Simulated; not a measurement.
## Run report: MgO2, single-point calculation

System: MgO2 (I4/mcm, 6 atoms in the cell).
Method: DFT PBEsol, scalar-relativistic, plane waves, PAW, no spin polarisation.

The structure was built on a prototype by a generator; it need not be a known phase.

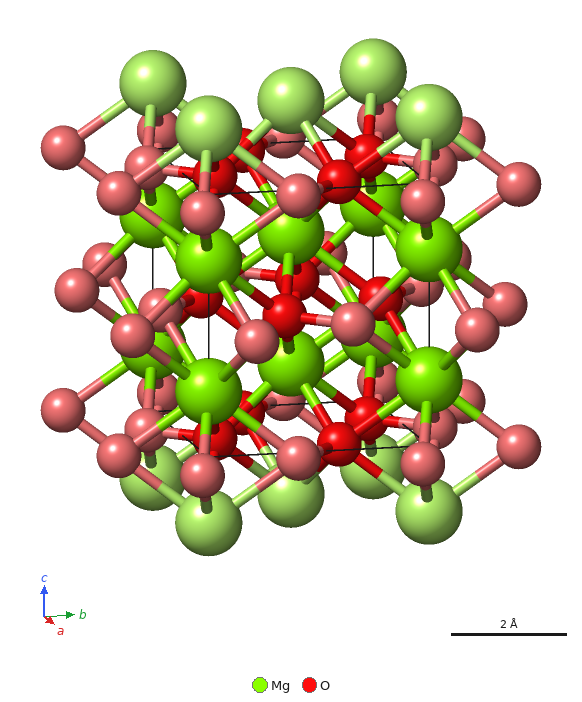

Fig. 1: The structure as given in the input (ball-and-stick view of the cell 2 times as large as that of the calculation, set on its symmetry axes, seen slightly off an axis; neighbours outside the cell are drawn fainter).

## Input
```yaml
crystal:
  lattice:
    - [-1.9867991334, 1.9867991334, 2.3450850739]
    - [1.9867991334, -1.9867991334, 2.3450850739]
    - [1.9867991334, 1.9867991334, -2.3450850739]
  atoms:
    - { symbol: Mg, position: [0.25, 0.25, 0.0] }
    - { symbol: Mg, position: [0.75, 0.75, 0.0] }
    - { symbol: O, position: [0.1237216494, 0.6237216494, 0.7474432988] }
    - { symbol: O, position: [0.6237216494, 0.8762783506, 0.5] }
    - { symbol: O, position: [0.8762783506, 0.3762783506, 0.2525567012] }
    - { symbol: O, position: [0.3762783506, 0.1237216494, 0.5] }
basis:
  ecutwfc: 420
kpoints:
  mp_grid: { grid: [8, 8, 8] }
  band_path:
    path:
      - [[0.0, 0.0, 0.0], [0.0, 0.0, 0.5], [0.25, 0.25, 0.25], [0.0, 0.5, 0.0], [0.0, 0.0, 0.0], [0.5, 0.5, -0.5], [0.42944474, 0.57055526, -0.42944474]]
      - [[-0.42944474, 0.42944474, 0.42944474], [0.0, 0.0, 0.0]]
      - [[0.0, 0.0, 0.5], [-0.35888948, 0.35888948, 0.5]]
      - [[0.5, 0.5, -0.35888948], [0.5, 0.5, -0.5]]
    npoints: 12
hamiltonian:
  xc: pbesol
scf:
  occupations: { method: gaussian, width: 0.02 }
  n_extra_bands: 6
output:
  forces: true
  stress: true
  eigenvalues: true
```

Run on 2 threads of Intel Xeon @ 2.50GHz (Skylake/Cascade Lake), 189 GiB of memory available, shared host.

Launched with:
```bash
dft run input.yaml --threads 2 --pin off --max-ram 5120MiB --backend cpu --events-out ev --progress --plain --runs-dir out
```

## Log
```
scf.n_extra_bands = 6 over 22 filled bands (N_el = 44.0): the run solves 28 bands
Engine: dft, x86_64-unknown-linux-gnu
Pseudopotentials: kind: paw
Pseudopotential: Mg, paw, valence charge 10, recommended cutoff 420 eV (normal), Mg.paw
Pseudopotential: O, paw, valence charge 6, recommended cutoff 420 eV (normal), O.paw
Functional definition: PBEsol
  exchange = pbesol_x
  correlation = pbesol_c
Crystal: 6 atoms, lattice volume = 37.028 Å³
Basis set: ecut = 420 eV, 731 PW (Γ), exchange–correlation on 50×50×50 points (8 copies of the dense FFT grid, shifted against one another)
Bands: 28, of which v1, the nominal top of the filled ones, is band 22 counted from 1 (21 counted from 0)
Symmetry: 16 space group operations
Space group: I4/mcm (ITA 140), of the structure as read, at distance tolerance 3.3e-5 Å
k-points: 59 of 512
Non-local potential: Mg, projectors of the file, l = 0: 3, l = 1: 2, l = 2: 1
Non-local potential: O, projectors of the file, l = 0: 2, l = 1: 2, l = 2: 1
PAW form: soft (Blöchl's): semilocal exchange-correlation on the pseudo side does not see the compensation charge
PAW frozen core: Mg, regenerated for the run's functional, and the local potential with it (the file was generated under x = pbe(κ = 0.804, μ = 0.2195149727645171), c = pbe(β = 0.06672455060314922))
PAW frozen core: O, regenerated for the run's functional, and the local potential with it (the file was generated under x = pbe(κ = 0.804, μ = 0.2195149727645171), c = pbe(β = 0.06672455060314922))
PAW one-centre angular grid: Mg, 110 points (default); XC on 64 Gauss nodes
PAW one-centre angular grid: O, 110 points (default); XC on 64 Gauss nodes
Initial density: superposition of atomic densities (neutral atoms: chi_scale 0, normalization atom), corrected by the library's trained network
Initial wavefunctions: pseudopotential atomic-orbital guess
Functional: x = pbesol(κ = 0.804, μ = 0.12345679012345678), c = pbesol(β = 0.046)
SCF iter   1: F=—  HF=-6063.188258 eV  |F-HF|=—  |Δ(HF+E_count)|=         —  Δρ=2.55e-2  dr2=1.50e-1  ethr=1.77e-3  ⟨swp⟩=6.1  Hψ=7625  notcnv=0
preconditioner: auto → none  [insulator: Δε(μ)=3.855 eV  Ē_g=19.409 eV  σ=0.020 eV  W_gap=1.00  n_scr=14 (ndim 8)  ℏωp=32.3 eV  f_vac=0.000  D(μ)=0.00/eV (n_scr^D=0)  ε∞_Penn≈3.8]
SCF iter   2: F=—  HF=-6063.138076 eV  |F-HF|=—  |Δ(HF+E_count)|=   5.02e-2  Δρ=5.12e-3  dr2=5.11e-3  ethr=3.40e-4  ⟨swp⟩=2.0  Hψ=2757  notcnv=0  defer=96
SCF iter   3: F=—  HF=-6063.137082 eV  |F-HF|=—  |Δ(HF+E_count)|=   9.94e-4  Δρ=1.45e-3  dr2=3.00e-4  ethr=1.16e-5  ⟨swp⟩=2.1  Hψ=2521  notcnv=0  defer=96
SCF iter   4: F=—  HF=-6063.137130 eV  |F-HF|=—  |Δ(HF+E_count)|=   4.85e-5  Δρ=1.46e-4  dr2=2.58e-6  ethr=6.81e-7  ⟨swp⟩=2.6  Hψ=2855  notcnv=0  defer=96
SCF iter   5: F=—  HF=-6063.137141 eV  |F-HF|=—  |Δ(HF+E_count)|=   1.02e-5  Δρ=2.60e-5  dr2=6.17e-8  ethr=5.87e-9  ⟨swp⟩=2.2  Hψ=2686  notcnv=0  defer=96
SCF iter   6: F=-6063.137141 eV  HF=-6063.137141 eV  |F-HF|=9.72e-10  |Δ(HF+E_count)|=   6.36e-8  Δρ=2.70e-6  dr2=1.41e-9  ethr=1.40e-10  ⟨swp⟩=7.0  Hψ=7029  notcnv=0
SCF 1 converged in 6 iterations: F = -6063.137141 eV  dr2 = 1.41e-9
  greatest PAW one-centre occupation: 1.001 electrons in one spin orbital (limit 2), on the Mg atom at site 1 (counted from 0), in its partial waves of l = 1
```

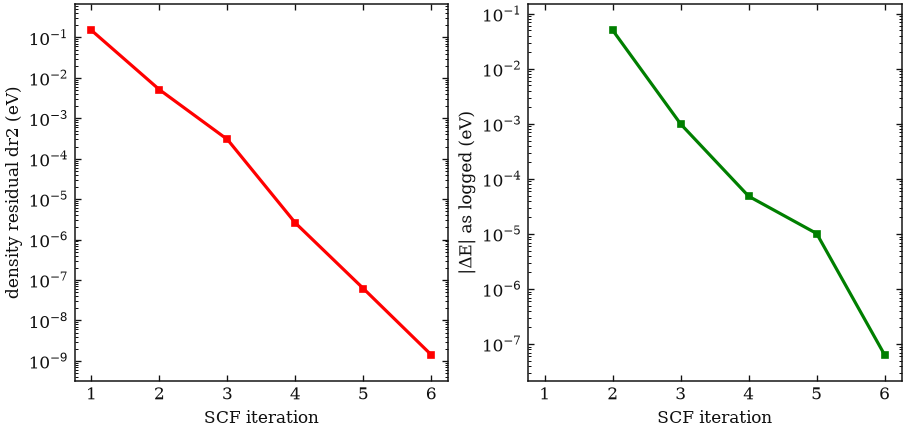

Fig. 2: Convergence of the self-consistent field: density residual dr2 and size of the energy change against the SCF iteration. The residual falls at every step.

```
NSCF: frozen V_eff on 112 k-points
SCF converged after 6 iterations
Free energy (F): -6063.137141 eV
Harris-Foulkes:  -6063.137141 eV  (|F-HF|=9.72e-10)
Internal energy: -6063.137141 eV  (E = F + TS)
E sigma→0 (E₀):  -6063.137141 eV
Fermi energy:    17.118761 eV
--- Per-component energies (eV) ---
  E_band       = -397.484395
  E_kinetic    = 890.845884
  E_local      = -3168.282258  (includes V_loc(G=0)·N_el)
  E_nonlocal   = 388.856029
  E_hartree    = 1072.798953
  E_xc         = -361.344457
  E_vxc        = -465.337607  (∫ρ·V_xc dr)
  E_paw        = -1169.795560  (= ΣΔE_a)
  E_vpaw       = -189.173812  (= ΣTr[D̂ρ^β])
  E_aug_tail   = 0.009562  (compensation charges beyond the density's cutoff)
  E_ewald      = -3716.484170
  E_core_change = 0.258876  (= ΣΔE_core)
  E_smearing   = -0.000000  (= −TS)
  E_closure    = -0.000000  (closes the sum)
  Σ components = -6063.137141   (vs F -6063.137141, Δ=0.00e0)
--- Forces (eV/Å), atoms counted from 1 ---
  atom   1  Mg    -0.00000000     0.00000000     0.00000000
  atom   2  Mg    -0.00000000     0.00000000     0.00000000
  atom   3  O      0.00001587     0.00001587     0.00000000
  atom   4  O     -0.00001587     0.00001587     0.00000000
  atom   5  O     -0.00001587    -0.00001587     0.00000000
  atom   6  O      0.00001587    -0.00001587     0.00000000
  max |Σ_I F_I| component: 2.17e-18 eV/Å
--- Stress (GPa, compression-positive) ---
      101.996558       0.000000      -0.000000
        0.000000     101.996558       0.000000
        0.000000       0.000000     101.991462
  P = ⅓ Tr σ = 101.9949 GPa (1019.949 kbar)
--- Band table (eV; the first three rows and the last of 59) ---
  k-point 0: bands = ["-58.6263", "-58.5540", "-25.8525", "-25.5467", "-25.5467", "-25.5314", "-25.5314", "-25.4534", "-10.9149", "-7.5914", "-1.4449", "-1.4449", "5.8677", "6.0782", "7.1606", "7.6587", "7.6587", "9.5332", "10.2608", "11.1538", "11.1538", "14.6164", "20.5655", "20.5655", "23.4364", "26.5865", "28.3936", "29.0998"]
  k-point 1: bands = ["-58.6252", "-58.5550", "-25.8565", "-25.5505", "-25.5487", "-25.5344", "-25.5297", "-25.4521", "-10.7567", "-7.7602", "-1.4761", "-1.4203", "4.8922", "6.0592", "6.8791", "7.5929", "9.0812", "9.9964", "10.2874", "11.0425", "11.6033", "14.2769", "19.8764", "20.5330", "23.7302", "26.5618", "27.9414", "28.9583"]
  k-point 2: bands = ["-58.6223", "-58.5574", "-25.8663", "-25.5963", "-25.5536", "-25.5256", "-25.5048", "-25.4490", "-10.3331", "-8.1195", "-1.7924", "-1.5502", "4.5892", "6.2395", "6.3460", "7.6135", "10.2551", "10.4057", "10.7813", "11.0222", "12.4866", "13.4576", "19.0731", "20.4426", "24.3977", "26.2087", "27.6174", "28.8546"]
  k-point 58: bands = ["-58.6106", "-58.5677", "-25.9169", "-25.6320", "-25.6320", "-25.4714", "-25.4714", "-25.4366", "-9.3221", "-8.6540", "-2.1376", "-2.1376", "3.9971", "6.9253", "7.1821", "7.9138", "8.0235", "8.0235", "10.8673", "13.4624", "13.4624", "15.1646", "20.3260", "20.3260", "27.1367", "27.9317", "28.1893", "28.4215"]
```

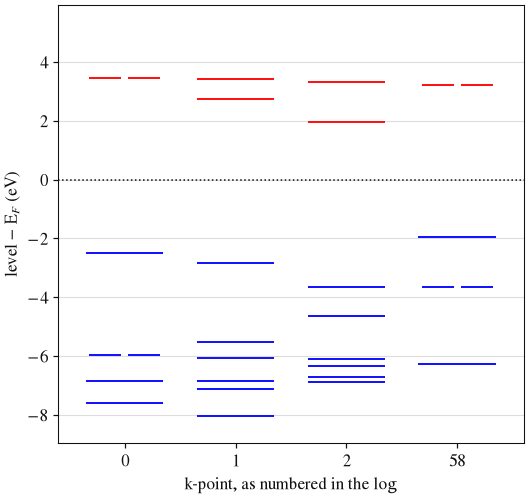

Fig. 3: Kohn–Sham levels near the Fermi level (dotted) at the few k-points that the log prints; levels within 0.02 eV of each other stand side by side. Among these points the highest filled and lowest empty levels are 3.91 eV apart, which is the gap on the mesh.

## Key numbers

- outcome: converged
- space group (tolerance 0.01 Å): I4/mcm (140)
- electrons treated: 44
- free energy: −6063.1371 eV
- Fermi energy: 17.119 eV
- gap on the k-point mesh: 3.91 eV
- gap on the band path: 3.90 eV
- pressure: 101.99 GPa
- largest force (length of the vector): under 0.001 eV/Å
- wall time: 8.7 s (CPU time 12 s)
- peak memory: 0.35 GiB

## Notes

The cell is under a pressure of 102 GPa at this level, so it is not at its equilibrium volume.
